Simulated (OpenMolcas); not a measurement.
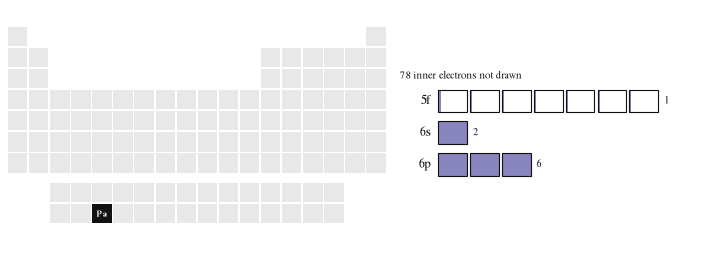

**Figure 1.** Left, the place of protactinium in the periodic table; right, the outer shells of the leading configuration of the lowest level: a box for each of the 2l + 1 orbitals, shaded by the share of the shell that is filled, with the electron count at the right.

Multiconfigurational calculation for Pa⁴⁺ complex

System: Pa⁴⁺ with 8 ligands (F; cube, 2.4 Å), neutralised by 8 outer point charges of +0.5 e, whose field is part of the energies.
Method: state-averaged SS-CASPT2, IPEA shift 0.25, imaginary shift 0.1 hartree, closed shells 6s 6p of the metal and the valence shells of the ligands correlated, active space 1 electron in the shell 5f, basis ANO-RCC-VDZP on the metal and ANO-RCC-VDZP on the ligands, DKH2 scalar Hamiltonian, spin-orbit coupling by RASSI with atomic mean-field integrals (OpenMolcas).

### The input
```
&GATEWAY
Coord
9

Pa 0.0 0.0 0.0
F 1.385641 1.385641 1.385641
F 1.385641 1.385641 -1.385641
F 1.385641 -1.385641 1.385641
F 1.385641 -1.385641 -1.385641
F -1.385641 1.385641 1.385641
F -1.385641 1.385641 -1.385641
F -1.385641 -1.385641 1.385641
F -1.385641 -1.385641 -1.385641
Basis=Pa.ANO-RCC-VDZP,F.ANO-RCC-VDZP
Group=XYZ
NoMove
AngMom=0.0 0.0 0.0
AMFI
RICD
XField
4 Angstrom 0
3.002222 3.002222 3.002222 0.500000
3.002222 3.002222 -3.002222 0.500000
3.002222 -3.002222 3.002222 0.500000
3.002222 -3.002222 -3.002222 0.500000
&SEWARD
&RASSCF
FileOrb=start.orb
Symmetry=2
Spin=2
nActEl=1 0 0
Inactive=41 42
Ras2=0 7
CIRoot=7 7 1
SDav=7
CIMx=300
Iter=150 100
PrWF=0.3
OrbListing=Nothing
MaxOrb=0
LevShft=1.0
>>> COPY $Project.JobIph JOB001
&RASSI
NrOfJobIphs=1 7
1 2 3 4 5 6 7
IphNames
JOB001
EJob
SpinOrbit
DIPRint=1.0
SOCoupling=1000.0
Subsets=2
Property=9
'ANGMOM' 1 'ANGMOM' 2 'ANGMOM' 3 'MLTPL  1' 1 'MLTPL  1' 2 'MLTPL  1' 3
'AMFI' 1 'AMFI' 2 'AMFI' 3
SOProperty=3
'ANGMOM' 1 'ANGMOM' 2 'ANGMOM' 3
>>> COPY JOB001 $Project.JobIph
&CASPT2
Multistate=7 1 2 3 4 5 6 7
NoMult
Frozen=24 23
IPEA=0.25
Imaginary=0.1
MaxIter=60
WThr=0.0 0.3 0.05
PrWF=0.5
NoMix
```

The file start.orb holds starting orbitals from an earlier step. A driver script formed the levels outside the program, from RASSI's spin-orbit matrix and the CASPT2 energies (for multi-state variants, the effective Hamiltonian), averaged over the components of each term or state. The log and the time are those of the CASPT2 step.

Launched with:
```bash
OMP_NUM_THREADS=1 MOLCAS_MEM=2457 MOLCAS_PROJECT=a pymolcas a.inp > a.log  # once for each step of the input, in one work folder
```

### The program's output (extracts)
```
--- CASPT2 ---
Orbital specifications:
      -----------------------

      Symmetry species                           1   2
                                                ag  au
      Frozen orbitals                           24  23
      Inactive orbitals                         17  19
      Active orbitals                            0   7
      Secondary orbitals                        57  49
      Deleted orbitals                           0   0
      Number of basis functions                 98  98
Type of calculation                        SS-CASPT2
      Fock operator                              state-specific
      IPEA shift                                 0.25
      Real shift                                 0.00
      Imaginary shift                            0.10
      The input orbitals will be transformed to quasi-canonical
Reference energy:      -27975.8980554049
      E2 (Non-variational):      -1.9706744758
      Shift correction:          -0.0016489830
      E2 (Variational):          -1.9723234588
      Total energy:          -27977.8703788637
      Residual norm:              0.0000005970
      Reference weight:           0.65756
      Contributions to the CASPT2 correlation energy
      Active & Virtual Only:          0.0000000000
      One Inactive Excited:          -0.0430732277
      Two Inactive Excited:          -1.9276012481
Reference energy:      -27975.8980554049
      E2 (Non-variational):      -1.9706892428
      Shift correction:          -0.0016493177
      E2 (Variational):          -1.9723385605
      Total energy:          -27977.8703939654
      Residual norm:              0.0000005869
      Reference weight:           0.65755
      Contributions to the CASPT2 correlation energy
      Active & Virtual Only:          0.0000000000
      One Inactive Excited:          -0.0430754950
      Two Inactive Excited:          -1.9276137479
::    CASPT2 Root  1     Total energy: -27977.87037886
::    CASPT2 Root  2     Total energy: -27977.87039397
::    CASPT2 Root  3     Total energy: -27977.87038215
::    CASPT2 Root  4     Total energy: -27977.86939162
::    CASPT2 Root  5     Total energy: -27977.86917095
::    CASPT2 Root  6     Total energy: -27977.86931064
::    CASPT2 Root  7     Total energy: -27977.84486838
```

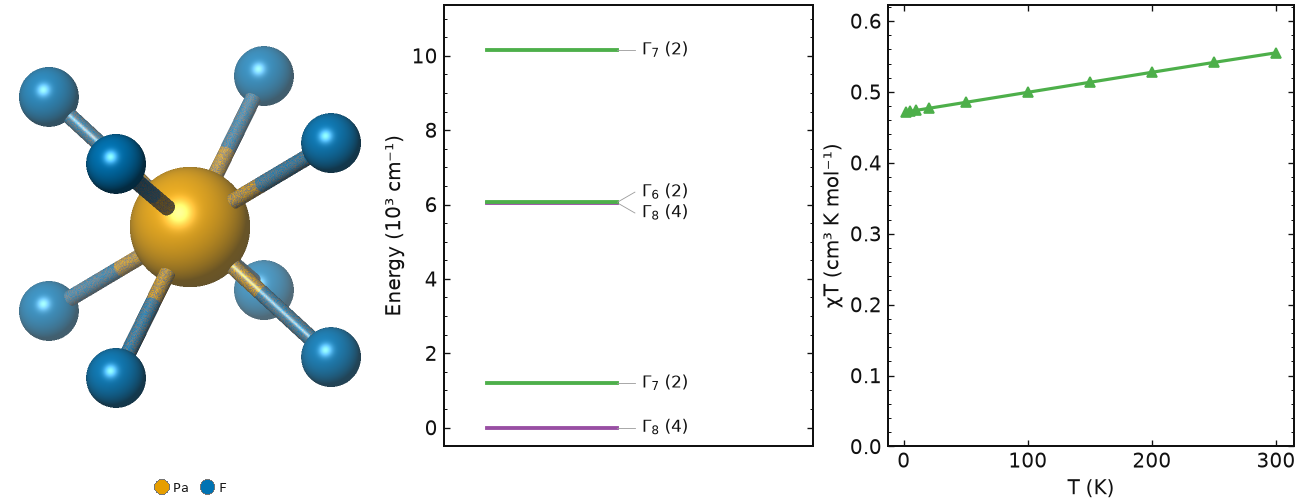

**Figure 2.** Pa⁴⁺ (5f) with 8 ligands, F⁻, at 2.4 Å (arrangement: cube, Oh), neutralised by outer point charges of +0.5 e, and its levels and susceptibility. Labels give the representation in O, Td, D4 or D3 as the site allows (double group for half-integer spin) where it could be assigned and, in brackets, the degeneracy; spin-free states, where drawn, share the zero of the spin-orbit levels. Powder susceptibility by Van Vleck's formula. The ground level is Γ₈, 4-fold degenerate, 100 % from states of spin multiplicity 2, effective J = 2.50, with |mJ| = 1/2 the largest share (50 %). The next level lies at 1,190 cm⁻¹ (Γ₇). The lowest J multiplet spreads over 1,190 cm⁻¹. χT is 0.472 cm³ K mol⁻¹ at 2 K and 0.555 at 300 K, an effective moment of 2.11 μB.

### Summary

| quantity | value |
| --- | --- |
| outcome | converged |
| energy of the lowest spin-free term | −27977.87038 hartree |
| energy of the lowest spin-orbit level | −27977.88547 hartree |
| CASPT2 correlation energy | −1.9723 hartree |
| largest spread among components of a term | 48.4 cm⁻¹ |
| lowest reference weight | 0.658 |
| hardware | 1 thread of Arm Neoverse V1, 24 GiB of memory available, shared host |
| wall time | 68 s |
| peak memory | 1.3 GiB |

### Remarks

To bear in mind: covalent bonds, ligand orbitals missing from the active space; distances are set from ionic radii, not optimised.
